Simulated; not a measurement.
## Molecular dynamics of Si₂H₆F₂ (part 1 of 5)

The run: molecular dynamics of Si₂H₆F₂. Method and program: RKS BHLYP/def2-SVP.

It belongs to a series of runs on one base structure; here: dynamics from the highest image of the converged band. Figures and captions count atoms from 1; the log counts them from 0 in places.

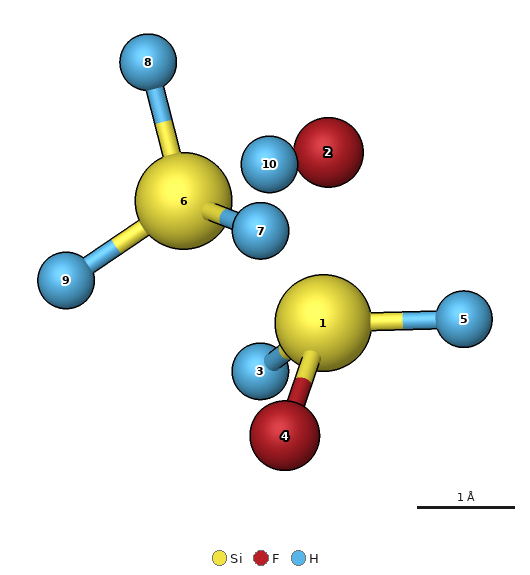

**Figure 1.** The structure as given in the input (ball-and-stick view, seen at a tilt; atoms are numbered from 1 in the order of the input). Bond lengths as drawn: F–Si 1.65 Å and H–Si 1.46 to 1.48 Å.

Input file:
```yaml
crystal:
  periodic: [false, false, false]
  atoms:
    - { symbol: Si, position_ang: [-0.127058, -0.068031, 0.018678] }
    - { symbol: F, position_ang: [0.218779, -0.593389, 1.849895] }
    - { symbol: H, position_ang: [0.807794, 1.047335, 0.179469] }
    - { symbol: F, position_ang: [-1.007492, 0.435168, -1.276763] }
    - { symbol: H, position_ang: [0.303161, -1.394983, -0.4263] }
    - { symbol: Si, position_ang: [-2.531098, 0.191304, 0.977027] }
    - { symbol: H, position_ang: [-3.226536, -0.724137, 0.054212] }
    - { symbol: H, position_ang: [-2.981517, -0.061667, 2.367839] }
    - { symbol: H, position_ang: [-2.739024, 1.610606, 0.636802] }
    - { symbol: H, position_ang: [-0.89081, -0.297606, 1.576843] }
basis:
  gaussian: { orbitals: def2-SVP }
hamiltonian:
  xc: { name: BHLYP }
md:
  timestep: 0.5
  n_steps: 200
  ensemble: nve
  temperature: 100.0
  initial_velocities: maxwell_boltzmann
  seed: 9620
```

Hardware: 2 threads of AMD EPYC (Zen 3), 32 GiB of memory available, shared host.

Launch command:
```bash
dft run input.yaml --threads 2 --pin off --max-ram 3072MiB --backend cpu --events-out ev --progress --plain --runs-dir out
```

Output:
```
Engine: dft, x86_64-unknown-linux-gnu
Functional definition: BHLYP
  parameter a = 0.5
  exchange = (1 - a)*b88_x + a*exact_x
  correlation = lyp_c
950 factors; integrals over basis functions are off by at most 4.6e-4 eV
mean field evaluation 1: about -21272.4801 eV, gradient 3.7e1 eV
mean field evaluation 2: about -21271.6625 eV, gradient 4.5e1 eV
mean field evaluation 4: about -21274.7218 eV, gradient 1.2e0 eV
mean field evaluation 8: about -21274.7261 eV, gradient 5.1e-3 eV
mean field -21274.72611138 eV, -781.8317640659 hartree, gradient 1.2e-5 eV, S^2 0.000000; 0 other end points of the search recorded, 0 dependent functions left out
the calculation of the forces begins
reference -21274.72628079 eV, -781.8317702916 hartree; 26, 26 occupied and 68, 68 virtual orbitals, 950 factors
md step     0: t =     0.00 fs  T =   100.0 K  F+E_penalty+E_count = -21274.72611138 eV  E_kin = 0.103408 eV  conserved = -21274.62270338 eV  (23 SCF iters)
these checks for a lower state are left out or cut short: starts, cluster_reference, orbital_swaps, neighbouring_geometries, increment
950 factors; integrals over basis functions are off by at most 4.5e-4 eV
mean field evaluation 16: about -21274.7235 eV, gradient 9.9e-4 eV
mean field -21274.72468266 eV, -781.8317115614 hartree, gradient 2.6e-5 eV, S^2 0.000000; 0 other end points of the search recorded, 0 dependent functions left out
the calculation of the forces begins
reference -21274.72485203 eV, -781.8317177856 hartree; 26, 26 occupied and 68, 68 virtual orbitals, 950 factors
md step     1: t =     0.50 fs  T =    98.6 K  F+E_penalty+E_count = -21274.72468266 eV  E_kin = 0.101991 eV  conserved = -21274.62269137 eV  (24 SCF iters)
[... from here on the SCF iterations and repeated set-up lines of each step are left out, up to the last step ...]
md step     2: t =     1.00 fs  T =    94.7 K  F+E_penalty+E_count = -21274.72060709 eV  E_kin = 0.097958 eV  conserved = -21274.62264877 eV  (24 SCF iters)
md step     3: t =     1.50 fs  T =    89.0 K  F+E_penalty+E_count = -21274.71456866 eV  E_kin = 0.091987 eV  conserved = -21274.62258203 eV  (25 SCF iters)
md step     4: t =     2.00 fs  T =    82.3 K  F+E_penalty+E_count = -21274.70762569 eV  E_kin = 0.085122 eV  conserved = -21274.62250348 eV  (24 SCF iters)
md step     5: t =     2.50 fs  T =    76.0 K  F+E_penalty+E_count = -21274.70101126 eV  E_kin = 0.078581 eV  conserved = -21274.62243059 eV  (24 SCF iters)
md step     6: t =     3.00 fs  T =    71.1 K  F+E_penalty+E_count = -21274.69587097 eV  E_kin = 0.073492 eV  conserved = -21274.62237901 eV  (26 SCF iters)
md step     7: t =     3.50 fs  T =    68.3 K  F+E_penalty+E_count = -21274.69301531 eV  E_kin = 0.070656 eV  conserved = -21274.62235972 eV  (25 SCF iters)
md step     8: t =     4.00 fs  T =    68.1 K  F+E_penalty+E_count = -21274.69275373 eV  E_kin = 0.070379 eV  conserved = -21274.62237434 eV  (25 SCF iters)
md step     9: t =     4.50 fs  T =    70.1 K  F+E_penalty+E_count = -21274.69486821 eV  E_kin = 0.072453 eV  conserved = -21274.62241521 eV  (26 SCF iters)
md step    10: t =     5.00 fs  T =    73.7 K  F+E_penalty+E_count = -21274.69873037 eV  E_kin = 0.076262 eV  conserved = -21274.62246805 eV  (26 SCF iters)
md step    11: t =     5.50 fs  T =    78.3 K  F+E_penalty+E_count = -21274.70352146 eV  E_kin = 0.081005 eV  conserved = -21274.62251681 eV  (25 SCF iters)
md step    12: t =     6.00 fs  T =    83.1 K  F+E_penalty+E_count = -21274.70848248 eV  E_kin = 0.085934 eV  conserved = -21274.62254850 eV  (25 SCF iters)
md step    13: t =     6.50 fs  T =    87.6 K  F+E_penalty+E_count = -21274.71312056 eV  E_kin = 0.090564 eV  conserved = -21274.62255651 eV  (25 SCF iters)
md step    14: t =     7.00 fs  T =    91.7 K  F+E_penalty+E_count = -21274.71732019 eV  E_kin = 0.094779 eV  conserved = -21274.62254130 eV  (26 SCF iters)
md step    15: t =     7.50 fs  T =    95.6 K  F+E_penalty+E_count = -21274.72134331 eV  E_kin = 0.098833 eV  conserved = -21274.62251035 eV  (25 SCF iters)
md step    16: t =     8.00 fs  T =    99.9 K  F+E_penalty+E_count = -21274.72572791 eV  E_kin = 0.103253 eV  conserved = -21274.62247452 eV  (25 SCF iters)
md step    17: t =     8.50 fs  T =   105.1 K  F+E_penalty+E_count = -21274.73112468 eV  E_kin = 0.108678 eV  conserved = -21274.62244667 eV  (25 SCF iters)
md step    18: t =     9.00 fs  T =   111.9 K  F+E_penalty+E_count = -21274.73811212 eV  E_kin = 0.115677 eV  conserved = -21274.62243537 eV  (24 SCF iters)
md step    19: t =     9.50 fs  T =   120.5 K  F+E_penalty+E_count = -21274.74705630 eV  E_kin = 0.124612 eV  conserved = -21274.62244419 eV  (25 SCF iters)
md step    20: t =    10.00 fs  T =   131.1 K  F+E_penalty+E_count = -21274.75806474 eV  E_kin = 0.135599 eV  conserved = -21274.62246550 eV  (24 SCF iters)
md step    21: t =    10.50 fs  T =   143.7 K  F+E_penalty+E_count = -21274.77109200 eV  E_kin = 0.148611 eV  conserved = -21274.62248076 eV  (24 SCF iters)
md step    22: t =    11.00 fs  T =   158.3 K  F+E_penalty+E_count = -21274.78618835 eV  E_kin = 0.163719 eV  conserved = -21274.62246911 eV  (24 SCF iters)
md step    23: t =    11.50 fs  T =   175.4 K  F+E_penalty+E_count = -21274.80377213 eV  E_kin = 0.181349 eV  conserved = -21274.62242270 eV  (24 SCF iters)
md step    24: t =    12.00 fs  T =   195.7 K  F+E_penalty+E_count = -21274.82469114 eV  E_kin = 0.202326 eV  conserved = -21274.62236528 eV  (23 SCF iters)
md step    25: t =    12.50 fs  T =   220.0 K  F+E_penalty+E_count = -21274.84983485 eV  E_kin = 0.227484 eV  conserved = -21274.62235121 eV  (23 SCF iters)
md step    26: t =    13.00 fs  T =   248.4 K  F+E_penalty+E_count = -21274.87933713 eV  E_kin = 0.256904 eV  conserved = -21274.62243338 eV  (23 SCF iters)
md step    27: t =    13.50 fs  T =   279.7 K  F+E_penalty+E_count = -21274.91184924 eV  E_kin = 0.289232 eV  conserved = -21274.62261770 eV  (23 SCF iters)
md step    28: t =    14.00 fs  T =   311.1 K  F+E_penalty+E_count = -21274.94453501 eV  E_kin = 0.321693 eV  conserved = -21274.62284227 eV  (23 SCF iters)
md step    29: t =    14.50 fs  T =   339.5 K  F+E_penalty+E_count = -21274.97403345 eV  E_kin = 0.351023 eV  conserved = -21274.62301085 eV  (24 SCF iters)
md step    30: t =    15.00 fs  T =   362.5 K  F+E_penalty+E_count = -21274.99790446 eV  E_kin = 0.374855 eV  conserved = -21274.62304985 eV  (24 SCF iters)
md step    31: t =    15.50 fs  T =   379.8 K  F+E_penalty+E_count = -21275.01573482 eV  E_kin = 0.392791 eV  conserved = -21274.62294378 eV  (24 SCF iters)
md step    32: t =    16.00 fs  T =   393.2 K  F+E_penalty+E_count = -21275.02937229 eV  E_kin = 0.406639 eV  conserved = -21274.62273283 eV  (24 SCF iters)
md step    33: t =    16.50 fs  T =   406.0 K  F+E_penalty+E_count = -21275.04229764 eV  E_kin = 0.419808 eV  conserved = -21274.62248936 eV  (24 SCF iters)
md step    34: t =    17.00 fs  T =   421.8 K  F+E_penalty+E_count = -21275.05848319 eV  E_kin = 0.436191 eV  conserved = -21274.62229232 eV  (24 SCF iters)
md step    35: t =    17.50 fs  T =   443.8 K  F+E_penalty+E_count = -21275.08113586 eV  E_kin = 0.458928 eV  conserved = -21274.62220829 eV  (24 SCF iters)
md step    36: t =    18.00 fs  T =   473.2 K  F+E_penalty+E_count = -21275.11163793 eV  E_kin = 0.489361 eV  conserved = -21274.62227659 eV  (24 SCF iters)
md step    37: t =    18.50 fs  T =   509.1 K  F+E_penalty+E_count = -21275.14893525 eV  E_kin = 0.526442 eV  conserved = -21274.62249365 eV  (24 SCF iters)
md step    38: t =    19.00 fs  T =   548.1 K  F+E_penalty+E_count = -21275.18962086 eV  E_kin = 0.566823 eV  conserved = -21274.62279784 eV  (24 SCF iters)
md step    39: t =    19.50 fs  T =   585.9 K  F+E_penalty+E_count = -21275.22893103 eV  E_kin = 0.605864 eV  conserved = -21274.62306749 eV  (24 SCF iters)
md step    40: t =    20.00 fs  T =   618.4 K  F+E_penalty+E_count = -21275.26263580 eV  E_kin = 0.639478 eV  conserved = -21274.62315821 eV  (24 SCF iters)
md step    41: t =    20.50 fs  T =   644.3 K  F+E_penalty+E_count = -21275.28920335 eV  E_kin = 0.666209 eV  conserved = -21274.62299402 eV  (23 SCF iters)
md step    42: t =    21.00 fs  T =   665.5 K  F+E_penalty+E_count = -21275.31086959 eV  E_kin = 0.688203 eV  conserved = -21274.62266626 eV  (24 SCF iters)
md step    43: t =    21.50 fs  T =   686.4 K  F+E_penalty+E_count = -21275.33225618 eV  E_kin = 0.709840 eV  conserved = -21274.62241658 eV  (24 SCF iters)
md step    44: t =    22.00 fs  T =   710.2 K  F+E_penalty+E_count = -21275.35689526 eV  E_kin = 0.734447 eV  conserved = -21274.62244810 eV  (24 SCF iters)
md step    45: t =    22.50 fs  T =   736.5 K  F+E_penalty+E_count = -21275.38437402 eV  E_kin = 0.761644 eV  conserved = -21274.62273017 eV  (24 SCF iters)
md step    46: t =    23.00 fs  T =   761.8 K  F+E_penalty+E_count = -21275.41079288 eV  E_kin = 0.787762 eV  conserved = -21274.62303043 eV  (24 SCF iters)
md step    47: t =    23.50 fs  T =   782.3 K  F+E_penalty+E_count = -21275.43209098 eV  E_kin = 0.808960 eV  conserved = -21274.62313067 eV  (24 SCF iters)
md step    48: t =    24.00 fs  T =   797.1 K  F+E_penalty+E_count = -21275.44721131 eV  E_kin = 0.824229 eV  conserved = -21274.62298274 eV  (24 SCF iters)
md step    49: t =    24.50 fs  T =   808.6 K  F+E_penalty+E_count = -21275.45884772 eV  E_kin = 0.836161 eV  conserved = -21274.62268714 eV  (28 SCF iters)
md step    50: t =    25.00 fs  T =   821.5 K  F+E_penalty+E_count = -21275.47194096 eV  E_kin = 0.849548 eV  conserved = -21274.62239260 eV  (28 SCF iters)
md step    51: t =    25.50 fs  T =   840.5 K  F+E_penalty+E_count = -21275.49135319 eV  E_kin = 0.869131 eV  conserved = -21274.62222170 eV  (28 SCF iters)
md step    52: t =    26.00 fs  T =   868.1 K  F+E_penalty+E_count = -21275.51990404 eV  E_kin = 0.897664 eV  conserved = -21274.62224021 eV  (28 SCF iters)
md step    53: t =    26.50 fs  T =   904.0 K  F+E_penalty+E_count = -21275.55729027 eV  E_kin = 0.934837 eV  conserved = -21274.62245316 eV  (28 SCF iters)
md step    54: t =    27.00 fs  T =   945.0 K  F+E_penalty+E_count = -21275.60001766 eV  E_kin = 0.977217 eV  conserved = -21274.62280024 eV  (28 SCF iters)
md step    55: t =    27.50 fs  T =   985.7 K  F+E_penalty+E_count = -21275.64241594 eV  E_kin = 1.019262 eV  conserved = -21274.62315348 eV  (28 SCF iters)
md step    56: t =    28.00 fs  T =  1020.6 K  F+E_penalty+E_count = -21275.67872893 eV  E_kin = 1.055391 eV  conserved = -21274.62333765 eV  (28 SCF iters)
md step    57: t =    28.50 fs  T =  1046.9 K  F+E_penalty+E_count = -21275.70584158 eV  E_kin = 1.082624 eV  conserved = -21274.62321769 eV  (28 SCF iters)
md step    58: t =    29.00 fs  T =  1066.1 K  F+E_penalty+E_count = -21275.72529134 eV  E_kin = 1.102465 eV  conserved = -21274.62282647 eV  (24 SCF iters)
md step    59: t =    29.50 fs  T =  1083.3 K  F+E_penalty+E_count = -21275.74268239 eV  E_kin = 1.120264 eV  conserved = -21274.62241873 eV  (28 SCF iters)
md step    60: t =    30.00 fs  T =  1104.0 K  F+E_penalty+E_count = -21275.76390299 eV  E_kin = 1.141601 eV  conserved = -21274.62230178 eV  (28 SCF iters)
md step    61: t =    30.50 fs  T =  1129.6 K  F+E_penalty+E_count = -21275.79068923 eV  E_kin = 1.168141 eV  conserved = -21274.62254867 eV  (28 SCF iters)
md step    62: t =    31.00 fs  T =  1157.2 K  F+E_penalty+E_count = -21275.81956355 eV  E_kin = 1.196636 eV  conserved = -21274.62292801 eV  (28 SCF iters)
md step    63: t =    31.50 fs  T =  1181.7 K  F+E_penalty+E_count = -21275.84511864 eV  E_kin = 1.221976 eV  conserved = -21274.62314271 eV  (28 SCF iters)
md step    64: t =    32.00 fs  T =  1200.4 K  F+E_penalty+E_count = -21275.86434633 eV  E_kin = 1.241270 eV  conserved = -21274.62307651 eV  (28 SCF iters)
md step    65: t =    32.50 fs  T =  1214.2 K  F+E_penalty+E_count = -21275.87844437 eV  E_kin = 1.255626 eV  conserved = -21274.62281847 eV  (28 SCF iters)
md step    66: t =    33.00 fs  T =  1227.2 K  F+E_penalty+E_count = -21275.89156401 eV  E_kin = 1.269024 eV  conserved = -21274.62254037 eV  (29 SCF iters)
md step    67: t =    33.50 fs  T =  1243.4 K  F+E_penalty+E_count = -21275.90818489 eV  E_kin = 1.285798 eV  conserved = -21274.62238690 eV  (29 SCF iters)
md step    68: t =    34.00 fs  T =  1265.3 K  F+E_penalty+E_count = -21275.93080568 eV  E_kin = 1.308374 eV  conserved = -21274.62243210 eV  (28 SCF iters)
md step    69: t =    34.50 fs  T =  1292.0 K  F+E_penalty+E_count = -21275.95872226 eV  E_kin = 1.336047 eV  conserved = -21274.62267530 eV  (29 SCF iters)
md step    70: t =    35.00 fs  T =  1320.0 K  F+E_penalty+E_count = -21275.98803648 eV  E_kin = 1.364994 eV  conserved = -21274.62304271 eV  (29 SCF iters)
md step    71: t =    35.50 fs  T =  1343.7 K  F+E_penalty+E_count = -21276.01288373 eV  E_kin = 1.389495 eV  conserved = -21274.62338911 eV  (29 SCF iters)
md step    72: t =    36.00 fs  T =  1358.0 K  F+E_penalty+E_count = -21276.02779357 eV  E_kin = 1.404267 eV  conserved = -21274.62352638 eV  (29 SCF iters)
md step    73: t =    36.50 fs  T =  1360.9 K  F+E_penalty+E_count = -21276.03061942 eV  E_kin = 1.407300 eV  conserved = -21274.62331942 eV  (29 SCF iters)
md step    74: t =    37.00 fs  T =  1355.5 K  F+E_penalty+E_count = -21276.02448885 eV  E_kin = 1.401655 eV  conserved = -21274.62283363 eV  (29 SCF iters)
md step    75: t =    37.50 fs  T =  1348.3 K  F+E_penalty+E_count = -21276.01667520 eV  E_kin = 1.394300 eV  conserved = -21274.62237471 eV  (25 SCF iters)
md step    76: t =    38.00 fs  T =  1345.8 K  F+E_penalty+E_count = -21276.01399081 eV  E_kin = 1.391712 eV  conserved = -21274.62227905 eV  (29 SCF iters)
md step    77: t =    38.50 fs  T =  1349.3 K  F+E_penalty+E_count = -21276.01790673 eV  E_kin = 1.395318 eV  conserved = -21274.62258826 eV  (30 SCF iters)
md step    78: t =    39.00 fs  T =  1354.7 K  F+E_penalty+E_count = -21276.02393146 eV  E_kin = 1.400918 eV  conserved = -21274.62301301 eV  (30 SCF iters)
md step    79: t =    39.50 fs  T =  1356.3 K  F+E_penalty+E_count = -21276.02577804 eV  E_kin = 1.402550 eV  conserved = -21274.62322765 eV  (30 SCF iters)
md step    80: t =    40.00 fs  T =  1351.0 K  F+E_penalty+E_count = -21276.02020023 eV  E_kin = 1.397072 eV  conserved = -21274.62312810 eV  (30 SCF iters)
md step    81: t =    40.50 fs  T =  1340.2 K  F+E_penalty+E_count = -21276.00869807 eV  E_kin = 1.385869 eV  conserved = -21274.62282914 eV  (30 SCF iters)
md step    82: t =    41.00 fs  T =  1328.1 K  F+E_penalty+E_count = -21275.99590842 eV  E_kin = 1.373388 eV  conserved = -21274.62252019 eV  (30 SCF iters)
md step    83: t =    41.50 fs  T =  1319.4 K  F+E_penalty+E_count = -21275.98670213 eV  E_kin = 1.364350 eV  conserved = -21274.62235213 eV  (30 SCF iters)
md step    84: t =    42.00 fs  T =  1316.5 K  F+E_penalty+E_count = -21275.98376021 eV  E_kin = 1.361362 eV  conserved = -21274.62239784 eV  (29 SCF iters)
md step    85: t =    42.50 fs  T =  1318.8 K  F+E_penalty+E_count = -21275.98636975 eV  E_kin = 1.363722 eV  conserved = -21274.62264763 eV  (30 SCF iters)
md step    86: t =    43.00 fs  T =  1322.5 K  F+E_penalty+E_count = -21275.99058442 eV  E_kin = 1.367574 eV  conserved = -21274.62301021 eV  (30 SCF iters)
md step    87: t =    43.50 fs  T =  1322.4 K  F+E_penalty+E_count = -21275.99074868 eV  E_kin = 1.367434 eV  conserved = -21274.62331485 eV  (30 SCF iters)
md step    88: t =    44.00 fs  T =  1314.1 K  F+E_penalty+E_count = -21275.98223044 eV  E_kin = 1.358871 eV  conserved = -21274.62335979 eV  (30 SCF iters)
md step    89: t =    44.50 fs  T =  1297.3 K  F+E_penalty+E_count = -21275.96449981 eV  E_kin = 1.341462 eV  conserved = -21274.62303777 eV  (30 SCF iters)
md step    90: t =    45.00 fs  T =  1276.6 K  F+E_penalty+E_count = -21275.94259175 eV  E_kin = 1.320104 eV  conserved = -21274.62248740 eV  (30 SCF iters)
md step    91: t =    45.50 fs  T =  1259.8 K  F+E_penalty+E_count = -21275.92485362 eV  E_kin = 1.302778 eV  conserved = -21274.62207545 eV  (30 SCF iters)
md step    92: t =    46.00 fs  T =  1252.7 K  F+E_penalty+E_count = -21275.91747377 eV  E_kin = 1.295372 eV  conserved = -21274.62210213 eV  (25 SCF iters)
md step    93: t =    46.50 fs  T =  1254.8 K  F+E_penalty+E_count = -21275.92011227 eV  E_kin = 1.297608 eV  conserved = -21274.62250430 eV  (31 SCF iters)
md step    94: t =    47.00 fs  T =  1260.9 K  F+E_penalty+E_count = -21275.92680441 eV  E_kin = 1.303876 eV  conserved = -21274.62292890 eV  (31 SCF iters)
md step    95: t =    47.50 fs  T =  1264.9 K  F+E_penalty+E_count = -21275.93107645 eV  E_kin = 1.307989 eV  conserved = -21274.62308745 eV  (31 SCF iters)
md step    96: t =    48.00 fs  T =  1264.3 K  F+E_penalty+E_count = -21275.93035364 eV  E_kin = 1.307407 eV  conserved = -21274.62294628 eV  (31 SCF iters)
md step    97: t =    48.50 fs  T =  1261.0 K  F+E_penalty+E_count = -21275.92667212 eV  E_kin = 1.304017 eV  conserved = -21274.62265531 eV  (29 SCF iters)
md step    98: t =    49.00 fs  T =  1259.2 K  F+E_penalty+E_count = -21275.92449110 eV  E_kin = 1.302093 eV  conserved = -21274.62239827 eV  (29 SCF iters)
md step    99: t =    49.50 fs  T =  1262.5 K  F+E_penalty+E_count = -21275.92782602 eV  E_kin = 1.305526 eV  conserved = -21274.62230030 eV  (31 SCF iters)
md step   100: t =    50.00 fs  T =  1272.4 K  F+E_penalty+E_count = -21275.93819519 eV  E_kin = 1.315785 eV  conserved = -21274.62241005 eV  (29 SCF iters)
md step   101: t =    50.50 fs  T =  1287.3 K  F+E_penalty+E_count = -21275.95383315 eV  E_kin = 1.331140 eV  conserved = -21274.62269309 eV  (30 SCF iters)
md step   102: t =    51.00 fs  T =  1302.8 K  F+E_penalty+E_count = -21275.97024963 eV  E_kin = 1.347212 eV  conserved = -21274.62303717 eV  (31 SCF iters)
md step   103: t =    51.50 fs  T =  1314.1 K  F+E_penalty+E_count = -21275.98210109 eV  E_kin = 1.358843 eV  conserved = -21274.62325798 eV  (30 SCF iters)
md step   104: t =    52.00 fs  T =  1318.0 K  F+E_penalty+E_count = -21275.98609375 eV  E_kin = 1.362919 eV  conserved = -21274.62317487 eV  (30 SCF iters)
md step   105: t =    52.50 fs  T =  1316.1 K  F+E_penalty+E_count = -21275.98368525 eV  E_kin = 1.360914 eV  conserved = -21274.62277166 eV  (29 SCF iters)
md step   106: t =    53.00 fs  T =  1314.2 K  F+E_penalty+E_count = -21275.98126722 eV  E_kin = 1.359004 eV  conserved = -21274.62226357 eV  (28 SCF iters)
md step   107: t =    53.50 fs  T =  1319.5 K  F+E_penalty+E_count = -21275.98649819 eV  E_kin = 1.364451 eV  conserved = -21274.62204726 eV  (31 SCF iters)
md step   108: t =    54.00 fs  T =  1334.8 K  F+E_penalty+E_count = -21276.00257941 eV  E_kin = 1.380276 eV  conserved = -21274.62230382 eV  (30 SCF iters)
md step   109: t =    54.50 fs  T =  1356.7 K  F+E_penalty+E_count = -21276.02569949 eV  E_kin = 1.402888 eV  conserved = -21274.62281142 eV  (35 SCF iters)
md step   110: t =    55.00 fs  T =  1378.0 K  F+E_penalty+E_count = -21276.04820288 eV  E_kin = 1.425014 eV  conserved = -21274.62318925 eV  (30 SCF iters)
```

Timing: the BHLYP/def2-SVP dynamics run behind this (10 atoms in its input) took 6.6 min of wall time on 2 threads of AMD EPYC 7R43 (Zen 3). The machine was shared, so the time is rough. The program was a development build.
